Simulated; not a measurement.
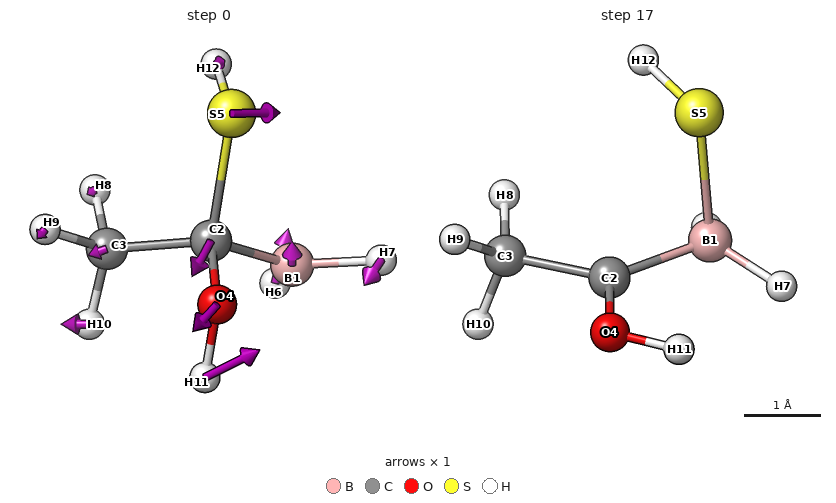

The structure of C₂H₇BOS before (left) and after (right) a relaxation, at one scale. The purple arrows give the displacements, at their true length.

Style: ball-and-stick. Shown from a free direction.

The run was meant to prepare an end point of a later path (hydrogen shift) calculation, from a guessed geometry; whether the relaxed structure still is that end point isn't judged here.

Method: RKS BHLYP/6-31G*. Set-up: no spin polarisation; force threshold 0.02 eV/Å; at most 50 steps.

### What changed between the two?

After 16 accepted moves (17 points after the start) the energy has fallen by 34.2 kcal/mol. Largest force component: 2.9 eV/Å at the start, 0.018 eV/Å at the end. The line search rejected the trial step at point 11 of the run, counted from 0. The largest move after the best rigid fit is that of H11, 0.92 Å. By element the largest moves are H 0.92 Å, S 0.83 Å, C 0.58 Å, O 0.55 Å, B 0.38 Å. Some distances before and after: B1–S5 2.754 → 1.968 Å, C2–S5 1.828 → 2.507 Å, O4–S5 2.578 → 3.226 Å, C3–S5 2.751 → 3.288 Å. New bonds form: B1–S5 (2.75 → 1.97 Å). Bonds break: C2–S5 (1.83 → 2.51 Å). Bond angles that change, for instance: B1–C2–C3 109.6° → 126.6°, C2–B1–H7 120.3° → 111.0°, C2–B1–H6 124.8° → 115.5°. Cost: 48 s on 2 threads of Intel(R) Xeon(R) Platinum 8488C (Sapphire Rapids), on a shared host, peak memory 0.22 GiB.
